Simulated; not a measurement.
# I(V) of Mo(110) / 5.5 Å vacuum / W(110), part 2 of 2

Do two unlike metals across vacuum rectify? Test case: Mo(110) / 5.5 Å vacuum / W(110).

unnamed code; plane-wave DFT, PBE, PAW files; density and current solved under bias between two reservoirs (Landauer), atoms on ideal sites; PAW set soft_1.

So far: The structure; Under bias.

## (2) Under bias (continued)

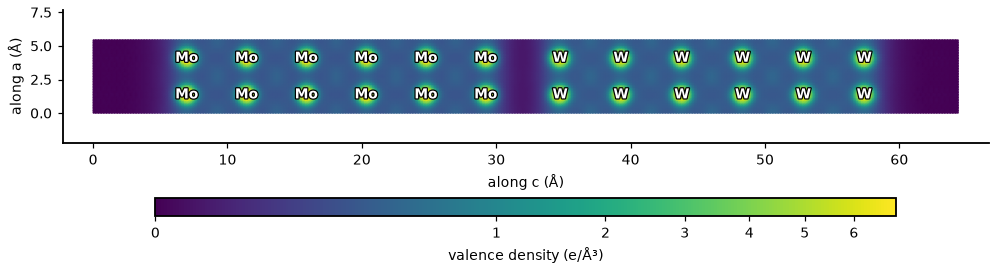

Valence density in the ca plane at fractional y = 0.000, with atoms of Mo and W within 0.2 Å of it. It is the smooth field of the valence electrons, not physical close to the nuclei. The map starts off the cell's origin, so that atoms lie inside it. The colour scale is stretched toward low values.

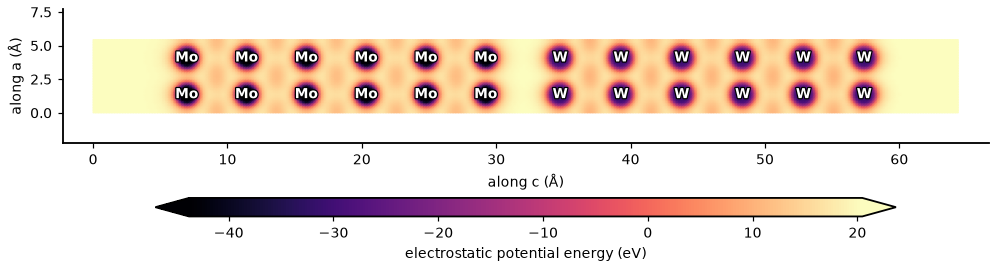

Electrostatic potential energy in the ca plane at fractional y = 0.000, with atoms of Mo and W within 0.2 Å of it. With pseudopotentials it is smooth inside the atoms' cores, unlike the true potential. The map starts off the cell's origin, so that atoms lie inside it.

The biased cycles converged, and the potential of a lead differs from one period to the next by at most 116 meV, more than the few hundredths of an eV wanted.

By hand: at 1.6 V the transmission averages 0.0463 per spin between −V/2 and V/2, so I ≈ G0 T V = 7.748×10⁻⁵ S × 0.0463 × 1.6 V = 5.7e-6 A, against 5.7e-6 A from the program's sum.

## (3) Slope of the curve

This step: plane-wave DFT, PBE, PAW files; density and current solved under bias between two reservoirs (Landauer), differences of the sweep; PAW set soft_1.

dI/dV by differences against bias:

```
bias (V)  dI/dV by differences (G0 a cell)
  -1.200                            0.0495
  -0.400                            0.0678
   0.400                            0.0575
   1.200                            0.0345
```

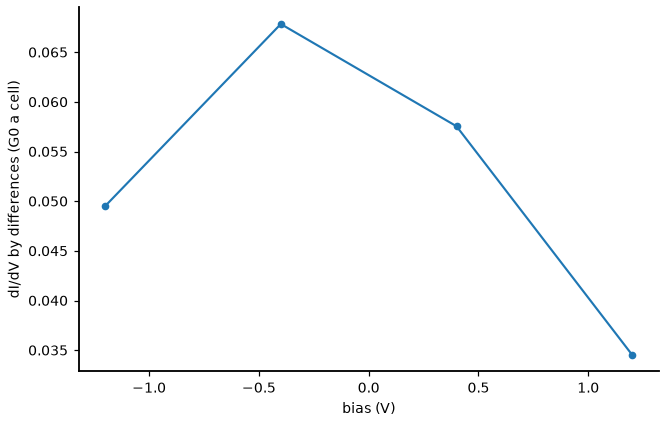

dI/dV by differences, plotted against bias.

Rectification, by row:

```
|V| (V)  I(+V) / |I(-V)|
    0.8           0.8483
    1.6           0.7846
```

## (4) The same junction, with changed settings

The same run once more with an input made wrong on purpose.

This step: plane-wave DFT, PBE, PAW files; density and current solved under bias between two reservoirs (Landauer), atoms on ideal sites; changed: output.current_voltage.bias = [5].

The input, input.yaml:

```yaml
crystal:
  lattice:
    - [1.5735, -2.2252650404, 0.0]
    - [1.5735, 2.2252650404, 0.0]
    - [0.0, 0.0, 64.3850356013]
  atoms:
    - { symbol: Mo, position: [0.0, 0.0, 0.1087209153] }
    - { symbol: Mo, position: [0.5, 0.5, 0.1432827513] }
    - { symbol: Mo, position: [0.0, 0.0, 0.1778445872] }
    - { symbol: Mo, position: [0.5, 0.5, 0.2124064232] }
    - { symbol: Mo, position: [0.0, 0.0, 0.2469682592] }
    - { symbol: Mo, position: [0.5, 0.5, 0.2815300952] }
    - { symbol: Mo, position: [0.0, 0.0, 0.3160919312] }
    - { symbol: Mo, position: [0.5, 0.5, 0.3506537672] }
    - { symbol: Mo, position: [0.0, 0.0, 0.3852156032] }
    - { symbol: Mo, position: [0.5, 0.5, 0.4197774391] }
    - { symbol: Mo, position: [0.0, 0.0, 0.4543392751] }
    - { symbol: W, position: [0.0, 0.0, 0.5397628514] }
    - { symbol: W, position: [0.5, 0.5, 0.5749144747] }
    - { symbol: W, position: [0.0, 0.0, 0.6100660981] }
    - { symbol: W, position: [0.5, 0.5, 0.6452177214] }
    - { symbol: W, position: [0.0, 0.0, 0.6803693447] }
    - { symbol: W, position: [0.5, 0.5, 0.7155209681] }
    - { symbol: W, position: [0.0, 0.0, 0.7506725914] }
    - { symbol: W, position: [0.5, 0.5, 0.7858242147] }
    - { symbol: W, position: [0.0, 0.0, 0.8209758381] }
    - { symbol: W, position: [0.5, 0.5, 0.8561274614] }
    - { symbol: W, position: [0.0, 0.0, 0.8912790847] }
kpoints:
  mp_grid: { grid: [8, 8, 1] }
hamiltonian:
  xc: pbe
  pseudopotentials: { kind: paw, paw: { folder: soft_1 } }
scf:
  occupations: { method: fermi_dirac, width: 0.1 }
  max_iter: 80
output:
  current_voltage:
    leads: [[4, 6], [15, 17]]
    bias: [5]
    kmesh: [16, 16]
    de: 0.036
    electrode_ends: [10, 11]
  write_potential: true
  write_density: true
  volumetric_format: npy
```

Launch:

```console
dft run input.yaml --threads 4 --pin off --max-ram 15360MiB --backend cpu --events-out ev --progress --plain --runs-dir out
```

Numbers of over 12 decimals in the logs are rounded to 6 here.

The program printed:

```text
Error: invalid value for `output.current_voltage.bias`: must be finite and in [-4, 4]; got 5 V
```

It took 0.05 s on 4 threads of Arm Neoverse V1, shared host; peak memory 0.065 GiB.

The input was rejected at the start.

The program's message: “Error: invalid value for `output.current_voltage.bias`: must be finite and in [-4, 4]; got 5 V”

The change that led to it: output.current_voltage.bias = [5].

## (5) Results

| Property | Result |
| --- | --- |
| conductance at 0 V | 8.8e13 S/m² |
| current density at -1.6 V | -1.04e14 A/m² |
| current density at -0.8 V | -6.00e13 A/m² |
| current density at 0.8 V | 5.09e13 A/m² |
| current density at 1.6 V | 8.15e13 A/m² |
| voltage drop at 1.6 V | 1.50 V |

**Reading.** The junction passes 8.1e13 A/m² at 1.6 V and has a conductance of 8.8e13 S/m² at 0 V. With 0.080 G0 per surface cell the junction lies between tunnelling and contact. 93.8 % of the bias falls between the cuts in the two leads at 1.6 V, the rest at the reservoirs. From 0.8 to 1.6 V in size, I/V changes by a factor of 0.80 on the positive branch (sublinear) and 0.86 on the negative one (near linear). The conductance at 0 V is 1.4 times I/V at 0.8 V: the window of that bias is wider than the energies solved at 0 V, so the cause isn't traced. At ±1.6 V the current is 1.3 times larger when the upper lead has the higher Fermi level, and the half mesh gives the same sense (1.3). The leads' potential fails to repeat by up to 116 meV, more than the few hundredths of an eV wanted. The program's estimate of what unresolved edges and levels may hide is 0.34 times the current at worst; it passes a fifth at -1.6 V, so those currents, and ratios taken from them, are uncertain by as much. On every other k-point the current differs by up to 9.2 % (at 0.8 V), a sign, though no proof, that the mesh serves. Spin-orbit coupling is left out, which matters for W. W(110) is compressed by 0.56 % in plane to fit Mo(110), at its own atomic volume.

[Logs are printed without paths, hosts, clocks, repeated set-up lines and the standing remarks that a program may print on its own settings, such as how far it seeks lower states.]

[Hosts, paths, dates, database ids (printed as entryN), source tags and the programs' standing remarks are cut or masked in the printed files.]
